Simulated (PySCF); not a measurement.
# C₆H₁₁FNPSi (SMILES N#CCP1CC[SiH](F)CC1): what the fields show

```yaml
atoms:
  - { symbol: N, position_ang: [2.8654, -0.0106, -1.8467] }
  - { symbol: C, position_ang: [2.7420, 0.1289, -0.7170] }
  - { symbol: C, position_ang: [2.5356, 0.2968, 0.6859] }
  - { symbol: P, position_ang: [0.7136, 0.2171, 1.1708] }
  - { symbol: C, position_ang: [0.2768, -1.3693, 0.3009] }
  - { symbol: C, position_ang: [-1.2311, -1.6106, 0.3422] }
  - { symbol: Si, position_ang: [-2.1741, -0.2543, -0.5894] }
  - { symbol: F, position_ang: [-3.7285, -0.3258, -0.1408] }
  - { symbol: C, position_ang: [-1.4792, 1.4319, -0.0672] }
  - { symbol: C, position_ang: [0.0488, 1.4285, -0.0764] }
  - { symbol: H, position_ang: [3.0595, -0.4908, 1.2354] }
  - { symbol: H, position_ang: [2.9255, 1.2677, 1.0058] }
  - { symbol: H, position_ang: [0.8041, -2.1770, 0.8203] }
  - { symbol: H, position_ang: [0.6362, -1.3384, -0.7320] }
  - { symbol: H, position_ang: [-1.5593, -1.6403, 1.3846] }
  - { symbol: H, position_ang: [-1.4496, -2.5939, -0.0790] }
  - { symbol: H, position_ang: [-2.1863, -0.4492, -2.0343] }
  - { symbol: H, position_ang: [-1.8392, 2.2234, -0.7274] }
  - { symbol: H, position_ang: [-1.8309, 1.6836, 0.9368] }
  - { symbol: H, position_ang: [0.4332, 2.4166, 0.1999] }
  - { symbol: H, position_ang: [0.4286, 1.1831, -1.0728] }
```

Geometry: GFN2-xTB.

Level of theory: PBE0/pcSseg-1, SCF density, gas phase, non-relativistic (PySCF).

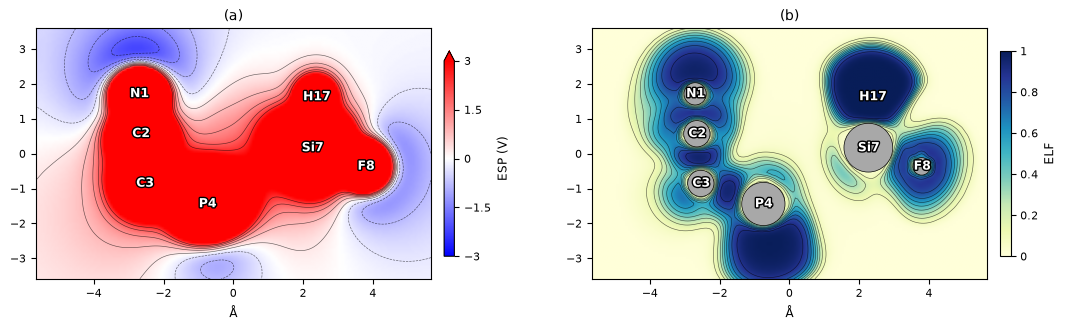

Figure 1. (a) molecular electrostatic potential; (b) electron localisation function on the plane of atoms F8, Si7 and H17. Grey discs cover the atomic cores in the ELF map.

Q: Describe what can be read from this map.

A: The plane passes through N, C, P, Si, F and H nuclei. C–N (1.14 Å): the ELF peaks at about 0.85 between the atoms; a short, multiple covalent bond. C–C (1.43 Å): the ELF peaks at about 0.95 between the atoms, as expected for a covalent bond. Si–F (1.62 Å): the ELF peaks at about 0.85 in the valence shell of F, 0.6 Å from its nucleus, and is about 0.50 at the midpoint. C–P (1.89 Å): the ELF peaks at about 0.95 between the atoms (a covalent bond). The ELF also peaks beside P4, F8 and N1, away from the bonds: lone-pair regions. In this plane, outside the dense part of the molecule, the potential is most negative (−2.2 V) near N1.

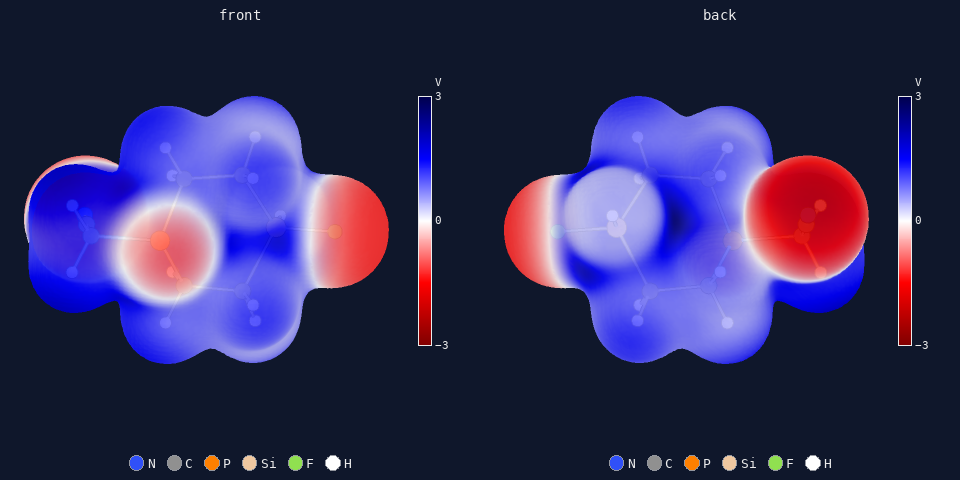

Figure 2. The electrostatic potential painted on the density surface at 0.004 e/bohr³, seen from the front and from behind; red is negative and blue positive.

Q: Where is the surface potential most negative and most positive?

A: The most negative region (about −2.0 V) lies over N1, the most positive (about +2.1 V) over Si7. N1 is a likely acceptor of a hydrogen bond.

Q: What dipole moment does the calculation give?

A: Its dipole moment is 2.51 D.

Timing: the PBE0/pcSseg-1 NMR shielding run behind this (21 atoms in its input) needed 65 s of wall time on one thread of Arm Neoverse V2, with a peak memory of 1.1 GiB. The host was shared with other jobs.
